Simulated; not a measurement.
## TlCuO₂: single-point calculation

TlCuO₂ (R3m, 4 atoms in the cell), computed with DFT, r2SCAN+rVV10, plane waves, PAW, no spin polarisation.

The structure was built on a prototype by a generator; it need not be a known phase. The geometry comes from this level: r2scan-rvv10.

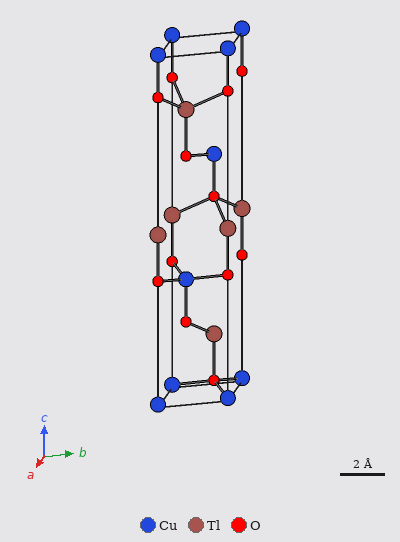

The input geometry (ball-and-stick view of the cell 3 times as large as that of the calculation, set on its symmetry axes, seen slightly off an axis).

Summary

| quantity | value |
| --- | --- |
| outcome | converged |
| space group (tolerance 0.01 Å) | R3m (160) |
| electrons treated | 44 |
| free energy | −19218.9616 eV |
| Fermi energy | 9.973 eV |
| band gap | none (metallic) |
| pressure | −0.01 GPa |
| largest force (length of the vector) | 0.022 eV/Å |
| hardware | 2 threads of Arm Neoverse V1, 24 GiB of memory available, shared host |
| wall time | 45 s (CPU time 87 s) |
| peak memory | 0.69 GiB |

The run has no spin polarisation, so a magnetic state may lie lower. Spin–orbit coupling is left out, which matters for Tl.

Input
```yaml
crystal:
  lattice:
    - [1.71330914, 0.9891794932, 5.6247135045]
    - [-1.71330914, 0.9891794932, 5.6247135045]
    - [0.0, -1.9783589863, 5.6247135045]
  atoms:
    - { symbol: Cu, position: [1.0085943625, 0.0085943625, 0.0085943625] }
    - { symbol: Tl, position: [0.4938118286, 0.4938118286, 0.4938118286] }
    - { symbol: O, position: [0.3609228735, 0.3609228735, 0.3609228735] }
    - { symbol: O, position: [0.8866709354, 0.8866709354, 0.8866709354] }
kpoints:
  mp_grid: { grid: [10, 10, 10] }
  band_path:
    path:
      - [0.0, 0.0, 0.0]
      - [-0.5, -0.5, -0.5]
      - [-0.5, -0.1872852174, -0.8127147826]
      - [-0.1872852174, 0.1872852174, -0.5]
      - [0.0, 0.0, -0.5]
      - [0.0, 0.3436426087, -0.3436426087]
      - [-0.3436426087, 0.0, -0.6563573913]
      - [-0.5, 0.0, -0.5]
    npoints: 1
hamiltonian:
  xc: r2scan
  dispersion: rvv10
scf:
  occupations: { method: fermi_dirac, width: 0.03 }
  n_extra_bands: 5
output:
  forces: true
  stress: true
  eigenvalues: true
  write_density: true
  write_potential: true
  elf: true
  volumetric_format: npy
```

Launched with:
```bash
dft run input.yaml --threads 2 --pin off --max-ram 2211MiB --backend cpu --events-out ev --progress --plain --runs-dir out
```

Log
```
basis.fft_grid_basis auto: the FFT boxes are laid along the combinations [[1, -1, 0], [0, 1, 0], [0, -1, 1]] of the cell's own vectors, 3.427, 5.962 and 3.427 Å long. The dense box has 30×50×30 points. Along the cell's own vectors, as sized, it would have 50×50×50, 2.78 times as many. Of the 6 symmetry operations that the crystal satisfies within crystal.symmetry.tolerance (time reversal apart; of a slab, those that keep its plane) the dense box along the cell's own vectors carries 6, and the one as laid loses 4 of those. basis.fft_grid_basis: typed keeps the cell's own vectors: state it where this run's energies or levels are differenced outside the engine with another run's, or held beside a run that keeps those vectors. Those combinations have planes normal to reciprocal vector 3, as the cell's own vectors have. Each planar average written beside output.write_density, output.write_potential has a row for each plane of the box: 30. The volumetric files lie along those combinations, not along the cell's own vectors: a cube or XSF file states them, and fields.json those of NumPy files.
scf.n_extra_bands = 5 over 22 filled bands (N_el = 44.0): the run solves 27 bands
Engine: dft, aarch64-unknown-linux-gnu
Pseudopotentials: kind: paw
Pseudopotential: Cu, paw, valence charge 19, recommended cutoff 500 eV (meta_gga), Cu.paw
Pseudopotential: Tl, paw, valence charge 13, recommended cutoff 500 eV (meta_gga), Tl.paw
Pseudopotential: O, paw, valence charge 6, recommended cutoff 500 eV (meta_gga), O.paw
Functional definition: r2SCAN+rVV10
  parameter k0 = 0.174
  parameter k1 = 0.065
  parameter a1 = 4.9479
  exchange = r2scan_x(k0 = k0, k1 = k1, a1 = a1)
  correlation = r2scan_c + rvv10(11.95, 0.0093)
Crystal: 4 atoms, lattice volume = 57.196 Å³
Basis set: ecut = 500 eV, 1443 PW (Γ), FFT grids on a1−a2, a2, −a2+a3, exchange–correlation on 120×200×120 points (64 copies of the dense FFT grid, shifted against one another)
Bands: 27, of which v1, the nominal top of the filled ones, is band 22 counted from 1 (21 counted from 0)
Symmetry: 6 space group operations
Space group: R3m (ITA 160), of the structure as read, at distance tolerance 3.9e-5 Å
k-points: 116 of 1000 (time reversal used)
Non-local potential: Cu, projectors of the file, l = 0: 3, l = 1: 2, l = 2: 3, l = 3: 1
Non-local potential: Tl, projectors of the file, l = 0: 2, l = 1: 2, l = 2: 2, l = 3: 1
Non-local potential: O, projectors of the file, l = 0: 2, l = 1: 2, l = 2: 1
PAW form: soft (Blöchl's): semilocal exchange-correlation on the pseudo side does not see the compensation charge
rVV10 density: all electrons in the spheres
PAW frozen core: Cu, regenerated for the run's functional (the file was generated under x = pbe(κ = 0.804, μ = 0.2195149727645171), c = pbe(β = 0.06672455060314922))
PAW frozen core: Tl, regenerated for the run's functional (the file was generated under x = pbe(κ = 0.804, μ = 0.2195149727645171), c = pbe(β = 0.06672455060314922))
PAW frozen core: O, regenerated for the run's functional (the file was generated under x = pbe(κ = 0.804, μ = 0.2195149727645171), c = pbe(β = 0.06672455060314922))
PAW one-centre angular grid: Cu, 590 points (default); XC on 160 Gauss nodes
PAW one-centre angular grid: Tl, 590 points (default); XC on 160 Gauss nodes
PAW one-centre angular grid: O, 302 points (default); XC on 160 Gauss nodes
Initial density: superposition of atomic densities (neutral atoms: chi_scale 0, normalization atom), corrected by the library's trained network
Initial wavefunctions: pseudopotential atomic-orbital guess
Functional: x = r2scan, c = r2scan + rvv10(b = 11.95, C = 0.0093); τ floored in thin density (d = 2e-4 eV/Å³)
SCF iter   1: F=—  HF=-19218.942411 eV  |F-HF|=—  |Δ(HF+E_count)|=         —  Δρ=2.06e-2  dr2=1.65e-1  dr2_τ=8.65e-2  ethr=1.77e-3  ⟨swp⟩=5.7  Hψ=12956  notcnv=0
preconditioner: auto → LDOS  [metal: Δε(μ)=0.007 eV  Ē_g=12.933 eV  σ=0.030 eV  W_gap=0.06  n_scr=22 (ndim 8)  ℏωp=29.5 eV  f_vac=0.056  D(μ)=2.32/eV (n_scr^D=22)  β→1.0]
SCF iter   2: F=—  HF=-19218.974880 eV  |F-HF|=—  |Δ(HF+E_count)|=   3.25e-2  Δρ=7.54e-3  dr2=2.48e-2  dr2_τ=2.15e-3  ethr=3.76e-4  ⟨swp⟩=2.0  Hψ=6434  notcnv=0  defer=38
SCF iter   3: F=—  HF=-19218.968208 eV  |F-HF|=—  |Δ(HF+E_count)|=   6.67e-3  Δρ=1.09e-2  dr2=5.35e-2  dr2_τ=3.90e-4  ethr=5.63e-5  ⟨swp⟩=2.2  Hψ=6219  notcnv=0  defer=38
SCF iter   4: F=—  HF=-19218.963700 eV  |F-HF|=—  |Δ(HF+E_count)|=   4.51e-3  Δρ=5.94e-3  dr2=1.47e-2  dr2_τ=2.20e-4  ethr=5.63e-5  ⟨swp⟩=2.0  Hψ=3473  notcnv=0  defer=38
SCF iter   5: F=—  HF=-19218.961879 eV  |F-HF|=—  |Δ(HF+E_count)|=   1.82e-3  Δρ=2.39e-3  dr2=2.60e-3  dr2_τ=2.58e-5  ethr=3.33e-5  ⟨swp⟩=1.7  Hψ=3408  notcnv=0  defer=38
SCF iter   6: F=—  HF=-19218.961619 eV  |F-HF|=—  |Δ(HF+E_count)|=   2.61e-4  Δρ=6.07e-4  dr2=1.65e-4  dr2_τ=2.80e-6  ethr=5.92e-6  ⟨swp⟩=1.1  Hψ=3975  notcnv=0  defer=35
SCF iter   7: F=—  HF=-19218.961604 eV  |F-HF|=—  |Δ(HF+E_count)|=   1.42e-5  Δρ=2.39e-4  dr2=2.57e-5  dr2_τ=4.02e-7  ethr=3.74e-7  ⟨swp⟩=1.0  Hψ=3121  notcnv=0  defer=35
SCF iter   8: F=—  HF=-19218.961600 eV  |F-HF|=—  |Δ(HF+E_count)|=   4.54e-6  Δρ=7.99e-5  dr2=2.77e-6  dr2_τ=4.37e-8  ethr=5.83e-8  ⟨swp⟩=1.2  Hψ=3338  notcnv=0  defer=35
SCF iter   9: F=—  HF=-19218.961600 eV  |F-HF|=—  |Δ(HF+E_count)|=   3.03e-7  Δρ=1.30e-5  dr2=1.32e-7  dr2_τ=1.58e-8  ethr=6.30e-9  ⟨swp⟩=2.1  Hψ=3748  notcnv=0  defer=35
SCF iter  10: F=-19218.961600 eV  HF=-19218.961600 eV  |F-HF|=1.54e-8  |Δ(HF+E_count)|=   1.56e-8  Δρ=6.22e-6  dr2=2.11e-8  dr2_τ=7.24e-10  ethr=2.27e-10  ⟨swp⟩=8.2  Hψ=18427  notcnv=0
SCF 1 converged in 10 iterations: F = -19218.961600 eV  dr2 = 2.11e-8
  greatest PAW one-centre occupation: 1.000 electrons in one spin orbital (limit 2), on the Cu atom at site 0 (counted from 0), in its partial waves of l = 0
```

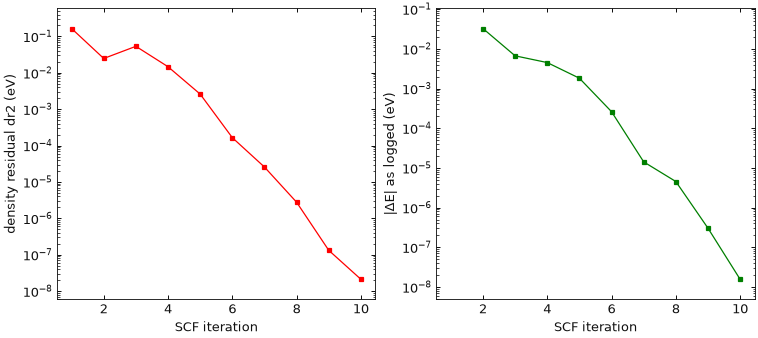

Convergence of the self-consistent field: density residual dr2 and size of the energy change against the SCF iteration. The residual comes down, with one marked jump up, by a factor of about 2, at step 3.

```
NSCF: frozen V_eff on 8 k-points
SCF converged after 10 iterations
Free energy (F): -19218.961600 eV
Harris-Foulkes:  -19218.961600 eV  (|F-HF|=1.54e-8)
Internal energy: -19218.953709 eV  (E = F + TS)
E sigma→0 (E₀):  -19218.957654 eV
Entropy (-TS):   -0.007891 eV (-1.973 meV/atom)
Fermi energy:    9.972997 eV
--- Per-component energies (eV) ---
  E_band       = -494.218081
  E_kinetic    = 986.285890
  E_local      = -6929.493717  (includes V_loc(G=0)·N_el)
  E_nonlocal   = 816.856890
  E_hartree    = 2972.526121
  E_xc         = -437.868442
  E_vxc        = -482.179458  (∫ρ·V_xc dr)
  E_paw        = -12201.868941  (= ΣΔE_a)
  E_vpaw       = -864.209229  (= ΣTr[D̂ρ^β])
  E_aug_tail   = 0.001607  (compensation charges beyond the density's cutoff)
  E_vtau       = 33.461583  (kinetic-family band-sum trace: ∫τ·v_τ [+ j·A + Jᵃ·Aᵃ] dr)
  E_ewald      = -4426.067888
  E_core_change = 0.674771  (= ΣΔE_core)
  E_smearing   = -0.007891  (= −TS)
  E_closure    = -0.000000  (closes the sum)
  Σ components = -19218.961600   (vs F -19218.961600, Δ=0.00e0)
--- Forces (eV/Å), atoms counted from 1 ---
  atom   1  Cu     0.00000000    -0.00000000    -0.00436106
  atom   2  Tl     0.00000000    -0.00000000    -0.02159357
  atom   3  O     -0.00000000     0.00000000     0.01124745
  atom   4  O      0.00000000     0.00000000     0.01474102
  max |Σ_I F_I| component: 3.38e-5 eV/Å
--- Stress (GPa, compression-positive) ---
        0.089371       0.000000      -0.000000
       -0.000000       0.089371      -0.000000
       -0.000000      -0.000000      -0.203201
  P = ⅓ Tr σ = -0.0082 GPa (-0.082 kbar)
--- Band table (eV; the first three rows and the last of 116) ---
  k-point 0: bands = ["-105.5808", "-61.4350", "-61.4350", "-61.4041", "-10.5608", "-9.7912", "-2.4322", "-2.4322", "-2.1501", "-1.8285", "-1.8285", "2.1648", "4.9511", "4.9511", "5.9783", "6.7854", "6.7854", "7.1841", "8.2614", "8.2614", "9.4663", "10.2814", "10.2814", "12.9951", "15.5833", "20.3088", "20.3088"]
  k-point 1: bands = ["-105.5808", "-61.4352", "-61.4351", "-61.4041", "-10.5284", "-9.7741", "-2.4217", "-2.3831", "-2.1155", "-1.8388", "-1.8348", "2.2534", "4.8516", "4.9938", "5.9043", "6.2256", "6.7168", "7.7882", "8.2496", "8.2638", "9.4345", "10.1492", "10.1690", "13.3269", "15.7099", "18.9838", "20.1018"]
  k-point 2: bands = ["-105.5808", "-61.4358", "-61.4352", "-61.4041", "-10.4444", "-9.7287", "-2.3873", "-2.2604", "-2.0313", "-1.8443", "-1.8407", "2.4844", "4.6334", "5.1104", "5.2956", "6.0213", "6.5355", "8.1968", "8.2682", "8.4847", "9.2455", "9.8727", "10.0122", "14.0771", "16.0305", "17.1337", "19.6784"]
  k-point 115: bands = ["-105.5808", "-61.4350", "-61.4350", "-61.4041", "-10.4790", "-9.8738", "-2.4314", "-2.4314", "-2.2682", "-1.8257", "-1.8257", "2.3367", "4.9421", "4.9421", "5.5270", "6.7304", "6.7304", "8.2385", "8.3379", "8.3379", "9.6492", "10.2563", "10.2563", "11.5827", "17.1326", "19.2171", "20.5441"]
```

File rho_z.tsv
```
# z_ang	rho[e/angstrom^3]
# format = dft-planar-average/11
# lattice	1.713309140	0.989179493	5.624713504
# lattice	-1.713309140	0.989179493	5.624713504
# lattice	0.000000000	-1.978358986	5.624713505
# sites	4
# site	29	1.713309140	0.989179493	5.769735985
# site	81	0.000000000	0.000000000	8.332650183
# site	8	0.000000000	0.000000000	6.090263282
# site	8	0.000000000	0.000000000	14.961809953
0.000000	1.632081e0
0.198750	1.536129e0
0.397499	1.277311e0
0.596249	9.663949e-1
0.794999	7.065739e-1
0.993749	5.443887e-1
1.192498	4.779629e-1
1.391248	4.837374e-1
1.589998	5.345170e-1
1.788747	6.067195e-1
1.987497	6.812930e-1
2.186247	7.440839e-1
2.384997	7.860301e-1
2.583746	8.012713e-1
2.782496	7.867000e-1
2.981246	7.442552e-1
3.179996	6.815279e-1
3.378745	6.089428e-1
3.577495	5.364704e-1
3.776245	4.724316e-1
3.974994	4.242829e-1
4.173744	3.997157e-1
4.372494	4.057161e-1
4.571244	4.457495e-1
4.769993	5.203863e-1
4.968743	6.337610e-1
5.167493	7.978750e-1
5.366242	1.023004e0
5.564992	1.290625e0
5.763742	1.528768e0
```

File v_z.tsv
```
# z_ang	v_es[eV]	v_tot[eV]
# format = dft-planar-average/11
# xc	r2scan
# density_cutoff_ev	2500
# datasets	Cu=:simpson_from_first_knot:soft:shift=0	Tl=:simpson_from_first_knot:soft:shift=0	O=:simpson_from_first_knot:soft:shift=0
# lattice	1.713309140	0.989179493	5.624713504
# lattice	-1.713309140	0.989179493	5.624713504
# lattice	0.000000000	-1.978358986	5.624713505
# sites	4
# site	29	1.713309140	0.989179493	5.769735985
# site	81	0.000000000	0.000000000	8.332650183
# site	8	0.000000000	0.000000000	6.090263282
# site	8	0.000000000	0.000000000	14.961809953
0.000000	4.655567e0	-6.425311e0
0.198750	5.155592e0	-5.811136e0
0.397499	5.766485e0	-5.064574e0
0.596249	6.401649e0	-4.315286e0
0.794999	6.739854e0	-3.911836e0
0.993749	6.595220e0	-4.062995e0
1.192498	6.162387e0	-4.630805e0
1.391248	5.561688e0	-5.476181e0
1.589998	4.833641e0	-6.480022e0
1.788747	4.073294e0	-7.537053e0
1.987497	3.405066e0	-8.491990e0
2.186247	2.947219e0	-9.158987e0
2.384997	2.778112e0	-9.450024e0
2.583746	2.896270e0	-9.354316e0
2.782496	3.243826e0	-8.912000e0
2.981246	3.752475e0	-8.214944e0
3.179996	4.385916e0	-7.327811e0
3.378745	5.084344e0	-6.351606e0
3.577495	5.713674e0	-5.460143e0
3.776245	6.161958e0	-4.768154e0
3.974994	6.401016e0	-4.313251e0
4.173744	6.457040e0	-4.117548e0
4.372494	6.370411e0	-4.186572e0
4.571244	6.139675e0	-4.485232e0
4.769993	5.721495e0	-4.979431e0
4.968743	5.165027e0	-5.621818e0
5.167493	4.621111e0	-6.281221e0
5.366242	4.256599e0	-6.761113e0
5.564992	4.151055e0	-6.956133e0
5.763742	4.301745e0	-6.834576e0
```

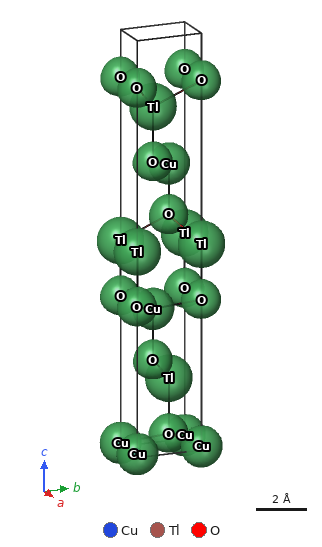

Isosurface of the valence electron density at 0.8 e/Å³ (green), seen slightly off an axis. Sticks mark near contacts. The outline is the cell set on symmetry axes. At this value the density breaks into separate islands; it holds about 80 % of the electrons treated as valence (semicore included). It is pinched off along the Cu–O (2.00 Å), Tl–O (2.22 Å) and Cu–O (2.06 Å) contacts. On the grid the lowest density along these lines, outside the cores, is 0.55 e/Å³ (Cu–O, 2.00 Å), 0.53 e/Å³ (Tl–O, 2.22 Å) and 0.47 e/Å³ (Cu–O, 2.06 Å). The fields are those of the smooth PAW valence density.

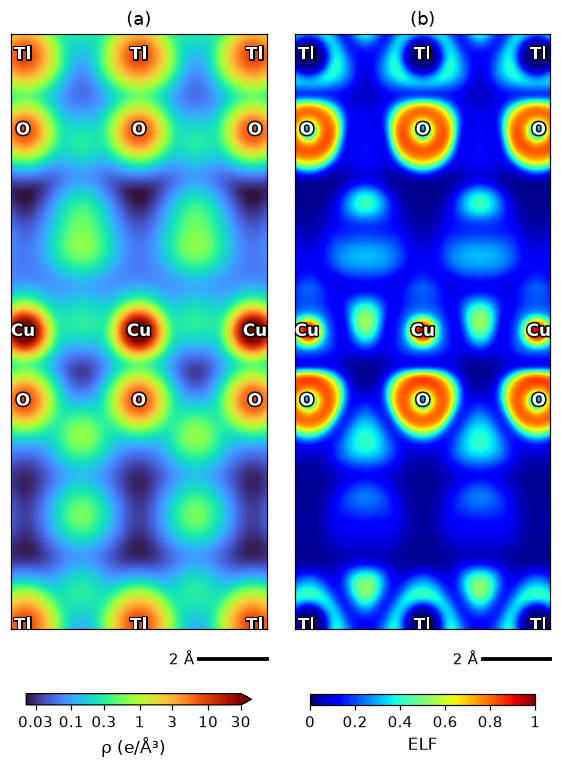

(a) valence charge density (pseudo); (b) electron localisation function on the (100) plane of the conventional cell. Atoms in the plane: Cu, Tl and O. Tl–O (2.24 Å): ρ at the midpoint is about 0.53 e/Å³; the ELF peaks at about 0.80 in the valence shell of O, 0.6 Å from its nucleus, and drops to about 0.15 between the two atoms. Cu–O (2.06 Å): ρ at the midpoint is about 0.47 e/Å³; the ELF is about 0.15 at the midpoint. Away from the nuclei the density in this plane falls to 0.02 e/Å³ at its lowest. The strong features right at Cu lie inside the PAW spheres (semicore, d or f shells) and say nothing about bonding.
